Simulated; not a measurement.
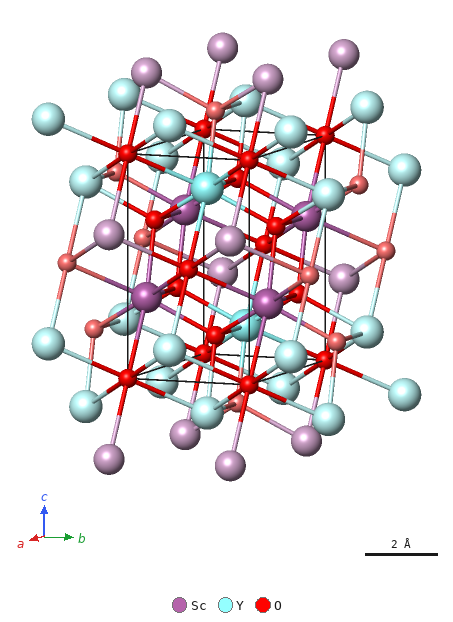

The structure as given in the input (ball-and-stick view of the cell of the calculation, seen slightly off an axis; neighbours outside the cell are drawn fainter). An atom can appear more than once, as a periodic image.

Geometry relaxation, with input and output: YScO3 (part 1 of 3)

- system: YScO3 (10 atoms in the cell)
- method: DFT, PBE, plane waves, PAW, no spin polarisation

The structure was built on a prototype by a generator; it need not be a known phase.

Input file:
```yaml
crystal:
  lattice:
    - [5.66189149, 0.0, 0.0]
    - [0.0, 3.64132969, 0.0]
    - [0.0, 0.0, 6.30696803]
  atoms:
    - { symbol: Sc, position: [0.75376432, 0.0, 0.33333333] }
    - { symbol: "Y", position: [0.24623568, 0.5, 0.16666666] }
    - { symbol: O, position: [0.35410935, 0.0, 0.33333333] }
    - { symbol: O, position: [0.64589065, 0.5, 0.16666666] }
    - { symbol: O, position: [0.0, 0.0, 0.0] }
    - { symbol: "Y", position: [0.75376432, 0.5, 0.83333334] }
    - { symbol: Sc, position: [0.24623568, 0.0, 0.66666667] }
    - { symbol: O, position: [0.35410935, 0.5, 0.83333334] }
    - { symbol: O, position: [0.64589065, 0.0, 0.66666667] }
    - { symbol: O, position: [0.0, 0.5, 0.5] }
kpoints:
  mp_grid: { grid: [4, 6, 4] }
hamiltonian:
  xc: pbe
scf:
  occupations: { method: fermi_dirac, width: 0.02 }
relax:
  f_tol: 0.005
  cell: {}
output:
  write_density: true
  write_potential: true
  elf: true
  volumetric_format: npy
```

Hardware: 4 threads of Arm Neoverse V1, 24 GiB of memory available, shared host.

Launched with:
```bash
dft run input.yaml --threads 4 --pin off --max-ram 6451MiB --backend cpu --events-out ev --progress --plain --runs-dir out
```

The program's output:
```
Engine: dft, aarch64-unknown-linux-gnu
Pseudopotentials: kind: paw
Pseudopotential: Sc, paw, valence charge 11, recommended cutoff 420 eV (normal), Sc.paw
Pseudopotential: Y, paw, valence charge 11, recommended cutoff 420 eV (normal), Y.paw
Pseudopotential: O, paw, valence charge 6, recommended cutoff 420 eV (normal), O.paw
Functional definition: PBE
  parameter kappa = 0.804
  parameter beta = 0.06672455060314922
  exchange = pbe_x(kappa = kappa, mu = beta*pi^2/3)
  correlation = pbe_c(beta = beta)
Crystal: 10 atoms, lattice volume = 130.030 Å³
Basis set: ecut = 420 eV, 2535 PW (Γ), exchange–correlation on 80×50×90 points (8 copies of the dense FFT grid, shifted against one another)
Bands: 50, of which v1, the nominal top of the filled ones, is band 40 counted from 1 (39 counted from 0)
Symmetry: 4 space group operations
Space group: P2/m (ITA 10), of the structure as read, at distance tolerance 5.1e-5 Å
k-points: 40 of 96
Non-local potential: Sc, projectors of the file, l = 0: 3, l = 1: 2, l = 2: 3, l = 3: 1
Non-local potential: Y, projectors of the file, l = 0: 3, l = 1: 2, l = 2: 2, l = 3: 1
Non-local potential: O, projectors of the file, l = 0: 2, l = 1: 2, l = 2: 1
PAW form: soft (Blöchl's): semilocal exchange-correlation on the pseudo side does not see the compensation charge
PAW one-centre angular grid: Sc, 590 points (default); XC on 64 Gauss nodes
PAW one-centre angular grid: Y, 590 points (default); XC on 64 Gauss nodes
PAW one-centre angular grid: O, 110 points (default); XC on 64 Gauss nodes
Initial density: superposition of atomic densities (neutral atoms: chi_scale 0, normalization atom), corrected by the library's trained network
Initial wavefunctions: pseudopotential atomic-orbital guess
Functional: x = pbe(κ = 0.804, μ = 0.2195149727645171), c = pbe(β = 0.06672455060314922)
SCF iter   1: F=—  HF=-15392.466665 eV  |F-HF|=—  |Δ(HF+E_count)|=         —  Δρ=2.20e-3  dr2=5.74e-3  ethr=1.77e-3  ⟨swp⟩=5.6  Hψ=7780  notcnv=0
preconditioner: auto → Resta (q_TF=auto, 2.516 Å⁻¹)  ε∞=4.0  [insulator: Δε(μ)=3.271 eV  Ē_g=16.001 eV  σ=0.020 eV  W_gap=1.00  n_scr=38 (ndim 8)  ℏωp=27.6 eV  f_vac=0.018  D(μ)=0.00/eV (n_scr^D=0)  ε∞_Penn≈4.0]
SCF iter   2: F=—  HF=-15392.466989 eV  |F-HF|=—  |Δ(HF+E_count)|=   3.24e-4  Δρ=1.24e-3  dr2=1.04e-3  ethr=7.18e-6  ⟨swp⟩=2.0  Hψ=3325  notcnv=0  defer=119
SCF iter   3: F=—  HF=-15392.467494 eV  |F-HF|=—  |Δ(HF+E_count)|=   5.06e-4  Δρ=5.84e-4  dr2=3.46e-4  ethr=1.30e-6  ⟨swp⟩=2.0  Hψ=2712  notcnv=0  defer=119
SCF iter   4: F=—  HF=-15392.467779 eV  |F-HF|=—  |Δ(HF+E_count)|=   2.84e-4  Δρ=1.36e-4  dr2=2.30e-5  ethr=4.33e-7  ⟨swp⟩=2.5  Hψ=3019  notcnv=0  defer=119
SCF iter   5: F=—  HF=-15392.467619 eV  |F-HF|=—  |Δ(HF+E_count)|=   1.59e-4  Δρ=7.38e-5  dr2=6.11e-6  ethr=2.88e-8  ⟨swp⟩=2.0  Hψ=3017  notcnv=0  defer=119
SCF iter   6: F=—  HF=-15392.467621 eV  |F-HF|=—  |Δ(HF+E_count)|=   1.85e-6  Δρ=3.21e-5  dr2=1.21e-6  ethr=7.63e-9  ⟨swp⟩=2.0  Hψ=2778  notcnv=0  defer=119
SCF iter   7: F=—  HF=-15392.467622 eV  |F-HF|=—  |Δ(HF+E_count)|=   5.64e-7  Δρ=9.47e-6  dr2=1.27e-7  ethr=1.52e-9  ⟨swp⟩=2.0  Hψ=2659  notcnv=0  defer=119
SCF iter   8: F=-15392.467622 eV  HF=-15392.467622 eV  |F-HF|=2.96e-8  |Δ(HF+E_count)|=   1.05e-7  Δρ=6.96e-6  dr2=5.98e-8  ethr=1.25e-10  ⟨swp⟩=7.7  Hψ=10769  notcnv=0
SCF 1 converged in 8 iterations: F = -15392.467622 eV  dr2 = 5.98e-8
  greatest PAW one-centre occupation: 0.998 electrons in one spin orbital (limit 2), on the Sc atom at site 6 (counted from 0), in its partial waves of l = 0
relax step   1: F+E_penalty+E_count = -15392.46762197 eV  Δ(F+E_penalty+E_count) = +0.000e0 eV  max|allowed force component| = 1.619e0 eV/Å  Δτ_max = 0.0000 Å  P = -6.829 GPa  Ω = 130.030 Å³  (8 SCF iters, dr2 threshold 1.00e-7 eV, accepted)
Crystal: 10 atoms, lattice volume = 126.220 Å³
Basis set: ecut = 420 eV, 2481 PW (Γ), exchange–correlation on 80×50×90 points (8 copies of the dense FFT grid, shifted against one another)
Initial density: handed on by an earlier stage of this run
Initial wavefunctions: those handed on with the density
iter 1 solved again at ethr=3.28e-4 eV; its pass at ethr=3.10e-3 eV (dr2=2.62e-1 eV) is discarded
SCF iter   1: F=—  HF=-15393.023543 eV  |F-HF|=—  |Δ(HF+E_count)|=         —  Δρ=1.41e-2  dr2=2.63e-1  ethr=3.28e-4  ⟨swp⟩=1.8  Hψ=9508  notcnv=0
preconditioner: auto → Resta (q_TF=auto, 2.529 Å⁻¹)  ε∞=3.9  [insulator: Δε(μ)=3.367 eV  Ē_g=16.439 eV  σ=0.020 eV  W_gap=1.00  n_scr=38 (ndim 8)  ℏωp=28.0 eV  f_vac=0.007  D(μ)=0.00/eV (n_scr^D=0)  ε∞_Penn≈3.9]
SCF iter   2: F=—  HF=-15392.973883 eV  |F-HF|=—  |Δ(HF+E_count)|=   4.97e-2  Δρ=6.12e-3  dr2=3.61e-2  ethr=3.28e-4  ⟨swp⟩=3.2  Hψ=3463  notcnv=0  defer=2
SCF iter   3: F=—  HF=-15392.969690 eV  |F-HF|=—  |Δ(HF+E_count)|=   4.19e-3  Δρ=2.97e-3  dr2=8.93e-3  ethr=4.51e-5  ⟨swp⟩=2.6  Hψ=3294  notcnv=0  defer=112
SCF iter   4: F=—  HF=-15392.969770 eV  |F-HF|=—  |Δ(HF+E_count)|=   7.95e-5  Δρ=8.43e-4  dr2=5.93e-4  ethr=1.12e-5  ⟨swp⟩=2.0  Hψ=2992  notcnv=0  defer=116
SCF iter   5: F=—  HF=-15392.970390 eV  |F-HF|=—  |Δ(HF+E_count)|=   6.20e-4  Δρ=4.81e-4  dr2=2.43e-4  ethr=7.41e-7  ⟨swp⟩=2.0  Hψ=2851  notcnv=0  defer=118
SCF iter   6: F=—  HF=-15392.970385 eV  |F-HF|=—  |Δ(HF+E_count)|=   5.04e-6  Δρ=1.24e-4  dr2=2.20e-5  ethr=3.04e-7  ⟨swp⟩=2.0  Hψ=2686  notcnv=0  defer=118
SCF iter   7: F=—  HF=-15392.970405 eV  |F-HF|=—  |Δ(HF+E_count)|=   2.04e-5  Δρ=3.77e-5  dr2=2.26e-6  ethr=2.75e-8  ⟨swp⟩=2.0  Hψ=2664  notcnv=0  defer=118
SCF iter   8: F=—  HF=-15392.970407 eV  |F-HF|=—  |Δ(HF+E_count)|=   1.89e-6  Δρ=3.91e-5  dr2=1.71e-6  ethr=1.25e-9  ⟨swp⟩=8.6  Hψ=12226  notcnv=0
SCF iter   9: F=-15392.970407 eV  HF=-15392.970407 eV  |F-HF|=2.89e-8  |Δ(HF+E_count)|=   1.92e-7  Δρ=6.64e-6  dr2=4.14e-8  ethr=1.25e-9  ⟨swp⟩=6.0  Hψ=11784  notcnv=0
SCF 2 converged in 9 iterations: F = -15392.970407 eV  dr2 = 4.14e-8
[... from here on the iterations of each SCF are left out, up to the last one ...]
relax step   2: F+E_penalty+E_count = -15392.97040703 eV  Δ(F+E_penalty+E_count) = -5.028e-1 eV  max|allowed force component| = 1.318e0 eV/Å  Δτ_max = 0.1089 Å  P = -0.401 GPa  Ω = 126.220 Å³  energy of the carried Pulay correction = +1.301e-2 eV  (9 SCF iters, dr2 threshold 1.00e-6 eV, accepted)
Crystal: 10 atoms, lattice volume = 123.475 Å³
Basis set: ecut = 420 eV, 2409 PW (Γ), exchange–correlation on 80×50×90 points (8 copies of the dense FFT grid, shifted against one another)
preconditioner: auto → Resta (q_TF=auto, 2.538 Å⁻¹)  ε∞=3.9  [insulator: Δε(μ)=3.575 eV  Ē_g=16.577 eV  σ=0.020 eV  W_gap=1.00  n_scr=38 (ndim 8)  ℏωp=28.4 eV  f_vac=0.014  D(μ)=0.00/eV (n_scr^D=0)  ε∞_Penn≈3.9]
SCF 3 converged in 7 iterations: F = -15393.133468 eV  dr2 = 3.54e-7
relax step   3: F+E_penalty+E_count = -15393.13346824 eV  Δ(F+E_penalty+E_count) = -1.631e-1 eV  max|allowed force component| = 2.985e-1 eV/Å  Δτ_max = 0.0942 Å  P = +2.177 GPa  Ω = 123.475 Å³  energy of the carried Pulay correction = +2.263e-2 eV  (7 SCF iters, dr2 threshold 1.00e-6 eV, accepted)
Crystal: 10 atoms, lattice volume = 126.970 Å³
Basis set: ecut = 420 eV, 2477 PW (Γ), exchange–correlation on 80×50×90 points (8 copies of the dense FFT grid, shifted against one another)
preconditioner: auto → Resta (q_TF=auto, 2.526 Å⁻¹)  ε∞=3.9  [insulator: Δε(μ)=3.523 eV  Ē_g=16.518 eV  σ=0.020 eV  W_gap=1.00  n_scr=38 (ndim 8)  ℏωp=28.0 eV  f_vac=0.017  D(μ)=0.00/eV (n_scr^D=0)  ε∞_Penn≈3.9]
SCF 4 converged in 8 iterations: F = -15393.151734 eV  dr2 = 1.19e-7
relax step   4: F+E_penalty+E_count = -15393.15173360 eV  Δ(F+E_penalty+E_count) = -1.827e-2 eV  max|allowed force component| = 2.560e-1 eV/Å  Δτ_max = 0.0933 Å  P = -0.926 GPa  Ω = 126.970 Å³  energy of the carried Pulay correction = +1.042e-2 eV  (8 SCF iters, dr2 threshold 1.00e-6 eV, accepted)
Crystal: 10 atoms, lattice volume = 125.978 Å³
Basis set: ecut = 420 eV, 2463 PW (Γ), exchange–correlation on 80×50×90 points (8 copies of the dense FFT grid, shifted against one another)
preconditioner: auto → Resta (q_TF=auto, 2.529 Å⁻¹)  ε∞=3.9  [insulator: Δε(μ)=3.576 eV  Ē_g=16.589 eV  σ=0.020 eV  W_gap=1.00  n_scr=38 (ndim 8)  ℏωp=28.1 eV  f_vac=0.013  D(μ)=0.00/eV (n_scr^D=0)  ε∞_Penn≈3.9]
SCF 5 converged in 7 iterations: F = -15393.174262 eV  dr2 = 4.89e-8
relax step   5: F+E_penalty+E_count = -15393.17426224 eV  Δ(F+E_penalty+E_count) = -2.253e-2 eV  max|allowed force component| = 6.168e-2 eV/Å  Δτ_max = 0.0341 Å  P = -0.181 GPa  Ω = 125.978 Å³  energy of the carried Pulay correction = +1.385e-2 eV  (7 SCF iters, dr2 threshold 1.00e-6 eV, accepted)
Crystal: 10 atoms, lattice volume = 125.777 Å³
Basis set: ecut = 420 eV, 2459 PW (Γ), exchange–correlation on 80×50×90 points (8 copies of the dense FFT grid, shifted against one another)
preconditioner: auto → Resta (q_TF=auto, 2.530 Å⁻¹)  ε∞=3.9  [insulator: Δε(μ)=3.590 eV  Ē_g=16.590 eV  σ=0.020 eV  W_gap=1.00  n_scr=38 (ndim 8)  ℏωp=28.1 eV  f_vac=0.014  D(μ)=0.00/eV (n_scr^D=0)  ε∞_Penn≈3.9]
SCF 6 converged in 6 iterations: F = -15393.176116 eV  dr2 = 4.44e-8
relax step   6: F+E_penalty+E_count = -15393.17611635 eV  Δ(F+E_penalty+E_count) = -1.854e-3 eV  max|allowed force component| = 5.685e-2 eV/Å  Δτ_max = 0.0070 Å  P = +0.206 GPa  Ω = 125.777 Å³  energy of the carried Pulay correction = +1.455e-2 eV  (6 SCF iters, dr2 threshold 6.81e-7 eV, accepted)
Crystal: 10 atoms, lattice volume = 125.977 Å³
Basis set: ecut = 420 eV, 2445 PW (Γ), exchange–correlation on 80×50×90 points (8 copies of the dense FFT grid, shifted against one another)
preconditioner: auto → Resta (q_TF=auto, 2.529 Å⁻¹)  ε∞=3.9  [insulator: Δε(μ)=3.557 eV  Ē_g=16.580 eV  σ=0.020 eV  W_gap=1.00  n_scr=38 (ndim 8)  ℏωp=28.1 eV  f_vac=0.014  D(μ)=0.00/eV (n_scr^D=0)  ε∞_Penn≈3.9]
SCF 7 converged in 6 iterations: F = -15393.176969 eV  dr2 = 1.07e-7
relax step   7: F+E_penalty+E_count = -15393.17696931 eV  Δ(F+E_penalty+E_count) = -8.530e-4 eV  max|allowed force component| = 7.516e-3 eV/Å  Δτ_max = 0.0131 Å  P = +0.023 GPa  Ω = 125.977 Å³  energy of the carried Pulay correction = +1.386e-2 eV  (6 SCF iters, dr2 threshold 3.35e-7 eV, accepted)
Crystal: 10 atoms, lattice volume = 125.995 Å³
Basis set: ecut = 420 eV, 2449 PW (Γ), exchange–correlation on 80×50×90 points (8 copies of the dense FFT grid, shifted against one another)
preconditioner: auto → Resta (q_TF=auto, 2.529 Å⁻¹)  ε∞=3.9  [insulator: Δε(μ)=3.554 eV  Ē_g=16.581 eV  σ=0.020 eV  W_gap=1.00  n_scr=38 (ndim 8)  ℏωp=28.1 eV  f_vac=0.014  D(μ)=0.00/eV (n_scr^D=0)  ε∞_Penn≈3.9]
SCF 8 converged in 6 iterations: F = -15393.176934 eV  dr2 = 2.24e-9
relax step   8: F+E_penalty+E_count = -15393.17693424 eV  Δ(F+E_penalty+E_count) = +3.507e-5 eV  max|allowed force component| = 5.770e-3 eV/Å  Δτ_max = 0.0012 Å  P = -0.012 GPa  Ω = 125.995 Å³  energy of the carried Pulay correction = +1.379e-2 eV  (6 SCF iters, dr2 threshold 1.19e-8 eV, accepted)
Crystal: 10 atoms, lattice volume = 125.990 Å³
preconditioner: auto → Resta (q_TF=auto, 2.529 Å⁻¹)  ε∞=3.9  [insulator: Δε(μ)=3.552 eV  Ē_g=16.582 eV  σ=0.020 eV  W_gap=1.00  n_scr=38 (ndim 8)  ℏωp=28.1 eV  f_vac=0.014  D(μ)=0.00/eV (n_scr^D=0)  ε∞_Penn≈3.9]
SCF 9 converged in 5 iterations: F = -15393.176955 eV  dr2 = 1.55e-9
relax step   9: F+E_penalty+E_count = -15393.17695488 eV  Δ(F+E_penalty+E_count) = -2.064e-5 eV  max|allowed force component| = 4.491e-4 eV/Å  Δτ_max = 0.0003 Å  P = +0.000 GPa  Ω = 125.990 Å³  energy of the carried Pulay correction = +1.381e-2 eV  (5 SCF iters, dr2 threshold 2.08e-9 eV, accepted)
Basis set: ecut = 420 eV, 2449 PW (Γ), exchange–correlation on 80×48×90 points (8 copies of the dense FFT grid, shifted against one another)
Initial wavefunctions: pseudopotential atomic-orbital guess (no wavefunctions were taken with the density)
preconditioner: auto → Resta (q_TF=auto, 2.529 Å⁻¹)  ε∞=3.9  [insulator: Δε(μ)=3.553 eV  Ē_g=16.582 eV  σ=0.020 eV  W_gap=1.00  n_scr=38 (ndim 8)  ℏωp=28.1 eV  f_vac=0.013  D(μ)=0.00/eV (n_scr^D=0)  ε∞_Penn≈3.9]
SCF 10 converged in 7 iterations: F = -15393.170830 eV  dr2 = 3.07e-11
relax step  10: F+E_penalty+E_count = -15393.17083022 eV  Δ(F+E_penalty+E_count) = +6.125e-3 eV  max|allowed force component| = 5.325e-4 eV/Å  Δτ_max = 0.0000 Å  P = -0.108 GPa  Ω = 125.990 Å³  stress off target by 2.87e-1 GPa  SCF on the basis re-selected at this cell (its energy is not comparable with the rows above)  (7 SCF iters)
basis re-selected at this cell: Δ(F+E_penalty+E_count) = +6.125e-3 eV, ΔP = -0.108 GPa vs the last step (what re-selecting the basis moved, of the pressure what is left beyond the Pulay correction that the steps carried, after the strain that the cell walked since its last selection, with what the two solves' SCF thresholds leave and, on support functions, any second-order correction that the steps lacked; it is no measure of the basis error at this ecutwfc). The dense FFT grid was sized anew with the basis: this SCF ran on 40×24×45 points, the steps before it on 40×25×45, so part of this shift can come from that change (see relax.cell in the input reference). This SCF's stress stands 2.87e-1 GPa from its target on what of the cell is left free (relax.cell.stress_tol is 5.00e-2 GPa) and its largest allowed force component is 5.32e-4 eV/Å (relax.f_tol is 5.00e-3 eV/Å): not within both, so this SCF does not close the relaxation
Crystal: 10 atoms, lattice volume = 125.984 Å³
Basis set: ecut = 420 eV, 2455 PW (Γ), exchange–correlation on 80×48×90 points (8 copies of the dense FFT grid, shifted against one another)
preconditioner: auto → Resta (q_TF=auto, 2.529 Å⁻¹)  ε∞=3.9  [insulator: Δε(μ)=3.549 eV  Ē_g=16.585 eV  σ=0.020 eV  W_gap=1.00  n_scr=38 (ndim 8)  ℏωp=28.1 eV  f_vac=0.013  D(μ)=0.00/eV (n_scr^D=0)  ε∞_Penn≈3.9]
SCF 11 converged in 5 iterations: F = -15393.171225 eV  dr2 = 2.02e-7
relax step  11: F+E_penalty+E_count = -15393.17122521 eV  Δ(F+E_penalty+E_count) = -3.950e-4 eV  max|allowed force component| = 4.250e-3 eV/Å  Δτ_max = 0.0045 Å  P = +0.020 GPa  Ω = 125.984 Å³  energy of the carried Pulay correction = +1.357e-5 eV  (5 SCF iters, dr2 threshold 2.06e-7 eV, accepted)
preconditioner: auto → Resta (q_TF=auto, 2.529 Å⁻¹)  ε∞=3.9  [insulator: Δε(μ)=3.548 eV  Ē_g=16.585 eV  σ=0.020 eV  W_gap=1.00  n_scr=38 (ndim 8)  ℏωp=28.1 eV  f_vac=0.013  D(μ)=0.00/eV (n_scr^D=0)  ε∞_Penn≈3.9]
SCF 12 converged in 7 iterations: F = -15393.171293 eV  dr2 = 6.22e-12
```

Timing: the PBE relaxation behind this (10 atoms in its input) needed 70 s of wall time on 4 threads of Arm Neoverse V1. The machine was shared with other jobs. The program was a development build.
